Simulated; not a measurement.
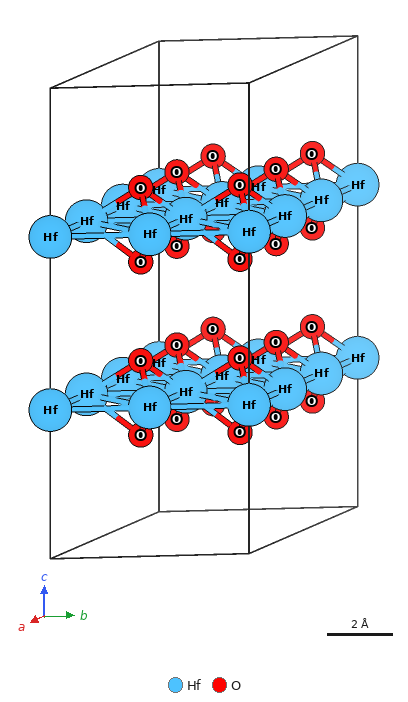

Figure 1. The input geometry (ball-and-stick view of the 3 × 2 repeat of the cell, with the vacuum cut short, seen slightly off an axis).

Run report: HfO2, single-point calculation

- system: HfO2 (slab, 6 atoms in the cell)
- method: DFT, PBE, dispersion d3bj, plane waves, PAW, PAW set soft_1, Ueff = 2 eV on Hf d, no spin polarisation

## Input
```yaml
crystal:
  lattice:
    - [3.1091090363, 0.0, 0.0]
    - [-1.5545545182, 2.6925674086, 0.0]
    - [0.0, 0.0, 22.163667776]
  atoms:
    - { symbol: Hf, position: [0.0, 0.0, 0.2556398608] }
    - { symbol: O, position: [0.3333333333, 0.6666666667, 0.3082447344] }
    - { symbol: O, position: [0.3333333333, 0.6666666667, 0.2030349871] }
    - { symbol: Hf, position: [0.0, 0.0, 0.5007181548] }
    - { symbol: O, position: [0.3333333333, 0.6666666667, 0.5533230285] }
    - { symbol: O, position: [0.3333333333, 0.6666666667, 0.4481132811] }
basis:
  ecutwfc: 420
kpoints:
  mp_grid: { grid: [9, 9, 1] }
hamiltonian:
  xc: pbe
  pseudopotentials: { kind: paw, paw: { folder: soft_1 } }
  dispersion: d3bj
  hubbard: { sites: [{ species: Hf, l: d, u_eff: 2.0 }], double_counting: fll }
scf:
  occupations: { method: fermi_dirac, width: 0.3 }
output:
  forces: true
  eigenvalues: true
efield:
  axis: 3
  dipole_correction: true
  ramp_width: 0.04
```

Run as:
```bash
dft run input.yaml --threads 1 --pin off --max-ram 3072MiB --backend cpu --events-out ev --progress --plain --runs-dir out
```

## Output
```
Hf: projections on atomic orbitals take those of the free atom [Kr 4d10] 4f14 5s2 5p6 5d2 6s2, of charge +0.00 (hamiltonian.pseudopotentials.projection_atoms); the dataset's partial waves leave at most 4.9e-5 of an orbital's norm unspanned inside its sphere
O: projections on atomic orbitals take those of the free atom [He] 2s2 2p4, of charge +0.00 (hamiltonian.pseudopotentials.projection_atoms); the dataset's partial waves leave at most 1.9e-8 of an orbital's norm unspanned inside its sphere
band count auto-derived: 51 (N_el = 76.0; filled up to band 38; 46 by the electrons, moments and atoms)
Engine: dft, aarch64-unknown-linux-gnu
Pseudopotentials: kind: paw
Pseudopotential: Hf, paw, valence charge 26, recommended cutoff 420 eV (normal), [file]
Pseudopotential: O, paw, valence charge 6, recommended cutoff 420 eV (normal), [file]
Functional definition: PBE
  parameter kappa = 0.804
  parameter beta = 0.06672455060314922
  exchange = pbe_x(kappa = kappa, mu = beta*pi^2/3)
  correlation = pbe_c(beta = beta)
Crystal: 6 atoms, lattice volume = 185.543 Å³
Basis set: ecut = 420 eV, 3615 PW (Γ), exchange–correlation on 48×48×300 points (8 copies of the dense FFT grid, shifted against one another)
Bands: 51, of which v1, the nominal top of the filled ones, is band 38 counted from 1 (37 counted from 0)
Symmetry: 6 space group operations
k-points: 12 of 81 (time reversal used)
Non-local potential: Hf, projectors of the file, l = 0: 3, l = 1: 2, l = 2: 2, l = 3: 3
Non-local potential: O, projectors of the file, l = 0: 2, l = 1: 2, l = 2: 1
PAW form: soft (Blöchl's): semilocal exchange-correlation on the pseudo side does not see the compensation charge
PAW one-centre angular grid: Hf, 590 points (default); XC on 64 Gauss nodes
PAW one-centre angular grid: O, 110 points (default); XC on 64 Gauss nodes
Initial density: superposition of atomic densities (neutral atoms: chi_scale 0, normalization atom)
Initial wavefunctions: pseudopotential atomic-orbital guess
Functional: x = pbe(κ = 0.804, μ = 0.2195149727645171), c = pbe(β = 0.06672455060314922)
SCF iter   1: F=—  HF=-33726.706552 eV  |F-HF|=—  |Δ(HF+E_count)|=         —  Δρ=1.26e-1  dr2=3.40e1  ethr=3.10e-3  p=-0.000 e·Å  D=-7.04e-8 V/Å  ΔV_dip=0.00 eV  dr2_dipole=7.39e-9  V_vac-E_F(+/−)=8.64/8.64 eV  ⟨swp⟩=5.6  Hψ=2232  notcnv=0
efield: sawtooth ramp at fractional position 0.8582 (placed from the atoms, in the widest stretch of the axis that holds none; the zero of the levels goes with the place), width 0.0400; the density the first Hamiltonian is built on has a dipole p = -0.000 e·Å; the dipole correction subtracts the counter field D = -7.04e-8 V/Å, which shifts the + side's vacuum level by +0.00 eV against the − side's; the planar-averaged density in the ramp window peaks in size at 3.0e-6 e/Å³
preconditioner: auto → Resta (q_TF=auto, 2.351 Å⁻¹)  ε∞=2.4  [insulator: Δε(μ)=5.828 eV  Ē_g=19.401 eV  σ=0.300 eV  W_gap=1.00  n_scr=34 (ndim 8)  ℏωp=23.1 eV  f_vac=0.554  D(μ)=0.00/eV (n_scr^D=0)  ε∞_Penn≈2.4  vacuum switching on, ρ_ref=2.7e-2 e/Å³]
SCF iter   2: F=—  HF=-33718.886552 eV  |F-HF|=—  |Δ(HF+E_count)|=    7.82e0  Δρ=6.82e-2  dr2=5.09e0  ethr=3.10e-3  p=-0.000 e·Å  D=-3.16e-5 V/Å  ΔV_dip=0.00 eV  dr2_dipole=1.27e-6  V_vac-E_F(+/−)=7.23/7.23 eV  ⟨swp⟩=4.0  Hψ=1740  notcnv=0  defer=17
preconditioner: auto → LDOS  [insulator: Δε(μ)=1.405 eV  Ē_g=19.437 eV  σ=0.300 eV  W_gap=0.82  n_scr=34 (ndim 8)  ℏωp=23.1 eV  f_vac=0.571  D(μ)=1.05/eV (n_scr^D=6)  ε∞_Penn≈2.4  β→1.0]
SCF iter   3: F=—  HF=-33717.951746 eV  |F-HF|=—  |Δ(HF+E_count)|=   9.35e-1  Δρ=1.48e-2  dr2=4.83e-1  ethr=3.10e-3  p=-0.001 e·Å  D=-4.98e-4 V/Å  ΔV_dip=0.01 eV  dr2_dipole=1.52e-6  V_vac-E_F(+/−)=7.01/7.00 eV  ⟨swp⟩=2.8  Hψ=1240  notcnv=0
SCF iter   4: F=—  HF=-33717.941348 eV  |F-HF|=—  |Δ(HF+E_count)|=   1.04e-2  Δρ=7.59e-3  dr2=1.09e-1  ethr=6.36e-4  p=-0.000 e·Å  D=-2.06e-4 V/Å  ΔV_dip=0.00 eV  dr2_dipole=2.53e-7  V_vac-E_F(+/−)=7.08/7.08 eV  ⟨swp⟩=2.0  Hψ=1315  notcnv=0
SCF iter   5: F=—  HF=-33717.840774 eV  |F-HF|=—  |Δ(HF+E_count)|=   1.01e-1  Δρ=2.02e-3  dr2=1.16e-2  ethr=1.44e-4  p=-0.000 e·Å  D=-2.67e-4 V/Å  ΔV_dip=0.01 eV  dr2_dipole=1.37e-8  V_vac-E_F(+/−)=6.89/6.89 eV  ⟨swp⟩=2.5  Hψ=1113  notcnv=0
SCF iter   6: F=—  HF=-33717.839154 eV  |F-HF|=—  |Δ(HF+E_count)|=   1.62e-3  Δρ=7.28e-4  dr2=1.28e-3  ethr=1.52e-5  p=-0.000 e·Å  D=-9.06e-5 V/Å  ΔV_dip=0.00 eV  dr2_dipole=1.65e-8  V_vac-E_F(+/−)=6.84/6.84 eV  ⟨swp⟩=2.2  Hψ=954  notcnv=0
SCF iter   7: F=—  HF=-33717.839396 eV  |F-HF|=—  |Δ(HF+E_count)|=   2.43e-4  Δρ=5.02e-4  dr2=6.79e-4  ethr=1.68e-6  p=-0.000 e·Å  D=-9.63e-6 V/Å  ΔV_dip=0.00 eV  dr2_dipole=1.18e-7  V_vac-E_F(+/−)=6.85/6.85 eV  ⟨swp⟩=2.0  Hψ=979  notcnv=0
SCF iter   8: F=—  HF=-33717.839347 eV  |F-HF|=—  |Δ(HF+E_count)|=   4.99e-5  Δρ=1.68e-4  dr2=5.82e-5  ethr=8.94e-7  p=-0.000 e·Å  D=-1.03e-5 V/Å  ΔV_dip=0.00 eV  dr2_dipole=1.70e-8  V_vac-E_F(+/−)=6.85/6.85 eV  ⟨swp⟩=1.7  Hψ=639  notcnv=0
SCF iter   9: F=—  HF=-33717.839418 eV  |F-HF|=—  |Δ(HF+E_count)|=   7.13e-5  Δρ=7.97e-5  dr2=1.36e-5  ethr=7.66e-8  p=-0.000 e·Å  D=-4.25e-6 V/Å  ΔV_dip=0.00 eV  dr2_dipole=1.14e-9  V_vac-E_F(+/−)=6.85/6.85 eV  ⟨swp⟩=2.2  Hψ=999  notcnv=0
SCF iter  10: F=—  HF=-33717.839416 eV  |F-HF|=—  |Δ(HF+E_count)|=   1.94e-6  Δρ=2.81e-5  dr2=1.44e-6  ethr=1.79e-8  p=0.000 e·Å  D=2.68e-6 V/Å  ΔV_dip=-0.00 eV  dr2_dipole=3.47e-10  V_vac-E_F(+/−)=6.85/6.85 eV  ⟨swp⟩=2.1  Hψ=800  notcnv=0
SCF iter  11: F=-33717.839416 eV  HF=-33717.839415 eV  |F-HF|=3.64e-7  |Δ(HF+E_count)|=   4.61e-7  Δρ=4.82e-6  dr2=1.95e-8  ethr=1.32e-10  p=0.000 e·Å  D=1.01e-6 V/Å  ΔV_dip=-0.00 eV  dr2_dipole=4.18e-11  V_vac-E_F(+/−)=6.85/6.85 eV  ⟨swp⟩=10.8  Hψ=3781  notcnv=0
SCF 1 converged in 11 iterations: F = -33717.839416 eV  dr2 = 1.95e-8
  greatest PAW one-centre occupation: 0.999 electrons in one spin orbital (limit 2), on the Hf atom at site 0 (counted from 0), in its partial waves of l = 0
```

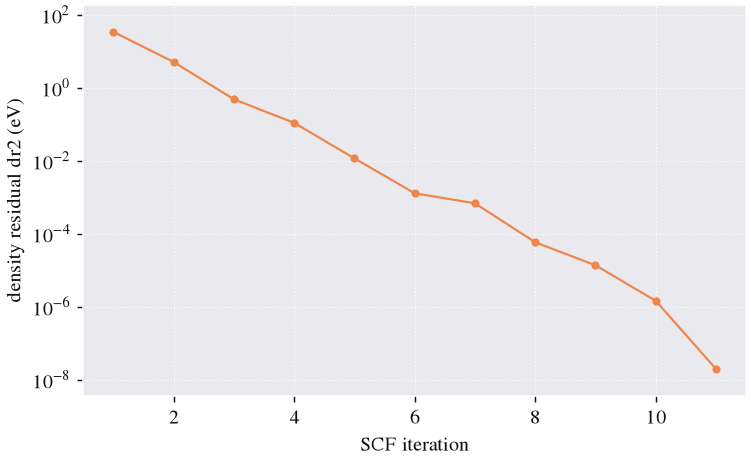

Figure 2. Convergence of the self-consistent field: density residual dr2 against the SCF iteration. The residual falls at every step.

```
SCF converged after 11 iterations
Free energy (F): -33717.839416 eV
Harris-Foulkes:  -33717.839415 eV  (|F-HF|=3.64e-7)
Internal energy: -33717.686038 eV  (E = F + TS)
E sigma→0 (E₀):  -33717.762727 eV
Entropy (-TS):   -0.153378 eV (-25.563 meV/atom)
Fermi energy:    1.198615 eV
Dipole field:    D = 0.000010 V/Å  (p = 0.000010 e·Å, saw-weighted, corrected)
Work function:   Φ+ = 6.8479 eV   Φ− = 6.8481 eV
Levels:          The Fermi level and band energies are counted from a zero that moves with the ramp; work functions are not
--- Per-component energies (eV) ---
  E_band       = -1116.095826
  E_kinetic    = 1484.666382
  E_local      = -91065.580647  (includes V_loc(G=0)·N_el)
  E_nonlocal   = 335.271878
  E_hartree    = 44649.696473
  E_xc         = -818.880166
  E_vxc        = -874.120077  (∫ρ·V_xc dr)
  E_hubbard    = 3.377510  (on-site DFT+U / exact-exchange correction)
  E_vhub       = 2.376156  (the Hubbard potential's part of the band-sum identity)
  E_paw        = -16048.925514  (= ΣΔE_a)
  E_vpaw       = -298.108282  (= ΣTr[D̂ρ^β])
  E_aug_tail   = 0.003215  (compensation charges beyond the density's cutoff)
  E_efield     = 0.000000  (sawtooth field / dipole correction)
  E_vefield    = 0.000000  (∫n·V_field dr)
  E_ewald      = 27743.521315
  E_disp       = -0.836484  (pairwise vdW)
  E_smearing   = -0.153378  (= −TS)
  E_closure    = 0.000000  (closes the sum)
  Σ components = -33717.839416   (vs F -33717.839416, Δ=0.00e0)
--- Forces (eV/Å), atoms counted from 1 ---
  atom   1  Hf     0.00000000     0.00000000     0.01964059
  atom   2  O      0.00000000     0.00000000    -0.05835092
  atom   3  O      0.00000000     0.00000000     0.02820310
  atom   4  Hf     0.00000000     0.00000000    -0.01963132
  atom   5  O     -0.00000000     0.00000000    -0.02819103
  atom   6  O      0.00000000     0.00000000     0.05832613
  max |Σ_I F_I| component: 3.45e-6 eV/Å
--- Band table (eV; the first three rows and the last of 12) ---
  k-point 0: bands = ["-61.4564", "-61.4539", "-30.1996", "-30.1992", "-29.8253", "-29.8253", "-29.8253", "-29.8253", "-17.9162", "-17.8847", "-15.9145", "-15.8716", "-11.3440", "-11.3427", "-11.3060", "-11.3060", "-11.3059", "-11.3059", "-11.2619", "-11.2618", "-11.2417", "-11.2417", "-11.2416", "-11.2416", "-11.2310", "-11.2285", "-4.4689", "-4.2408", "-3.0772", "-3.0772", "-3.0659", "-3.0659", "-1.7713", "-1.7713", "-1.7538", "-1.7538", "-0.5286", "-0.0466", "3.3546", "3.6325", "5.4190", "5.5086", "6.2012", "6.2012", "6.2243", "6.2243", "6.9439", "6.9439", "6.9576", "6.9576", "7.5315"]
  k-point 1: bands = ["-61.4521", "-61.4502", "-30.1699", "-30.1698", "-29.9480", "-29.9478", "-29.8485", "-29.8485", "-17.7567", "-17.7261", "-15.9565", "-15.9191", "-11.3369", "-11.3357", "-11.3028", "-11.3027", "-11.2999", "-11.2998", "-11.2728", "-11.2727", "-11.2474", "-11.2473", "-11.2425", "-11.2425", "-11.2257", "-11.2234", "-4.2842", "-4.0577", "-3.4141", "-3.3911", "-2.9071", "-2.8947", "-1.9968", "-1.9337", "-1.9211", "-1.9033", "-0.4011", "0.0212", "3.6513", "3.8029", "5.1873", "5.3883", "6.2793", "6.3030", "6.4844", "6.5848", "6.6228", "6.7238", "7.2164", "7.2295", "7.9181"]
  k-point 2: bands = ["-61.4373", "-61.4367", "-30.2475", "-30.2469", "-30.0979", "-30.0977", "-29.9071", "-29.9071", "-17.3684", "-17.3403", "-16.0884", "-16.0567", "-11.3226", "-11.3217", "-11.2987", "-11.2986", "-11.2919", "-11.2918", "-11.2842", "-11.2841", "-11.2580", "-11.2579", "-11.2449", "-11.2448", "-11.2155", "-11.2136", "-4.2099", "-4.1149", "-3.6068", "-3.4406", "-2.4830", "-2.4661", "-2.3994", "-2.3056", "-2.2697", "-2.2515", "-0.2866", "0.0667", "3.1276", "3.1850", "6.1924", "6.3450", "6.4247", "6.5591", "6.5825", "6.6108", "7.1413", "7.4298", "7.8795", "7.8918", "8.7315"]
  k-point 11: bands = ["-61.3966", "-61.3964", "-30.5988", "-30.5987", "-30.3665", "-30.3665", "-29.9274", "-29.9272", "-16.4714", "-16.4417", "-16.4214", "-16.4029", "-11.3620", "-11.3619", "-11.2982", "-11.2981", "-11.2711", "-11.2710", "-11.2665", "-11.2664", "-11.2583", "-11.2582", "-11.2544", "-11.2543", "-11.1775", "-11.1763", "-4.3070", "-4.2681", "-3.4575", "-3.4041", "-2.9518", "-2.7445", "-2.7012", "-2.6490", "-1.5945", "-1.5244", "-0.4565", "-0.1695", "2.2777", "2.2835", "5.3766", "5.4587", "7.6945", "7.7373", "8.7357", "8.8124", "8.9851", "9.0284", "12.2882", "12.4060", "13.0885"]
Occupation matrices written to [file]
```

## Results in brief

| quantity | value |
| --- | --- |
| outcome | converged |
| electrons treated | 76 |
| free energy | −33717.8394 eV |
| Fermi energy | 1.199 eV |
| gap on the k-point mesh | 2.20 eV |
| largest force (length of the vector) | 0.058 eV/Å |
| hardware | 1 thread of Arm Neoverse V1, 24 GiB of memory available, shared host |
| wall time | 15 s |
| peak memory | 0.42 GiB |

## Remarks

These settings are looser than, or depart from, a standard set-up, so the numbers are not reference values for this system. Spin–orbit coupling is left out, which matters for Hf.
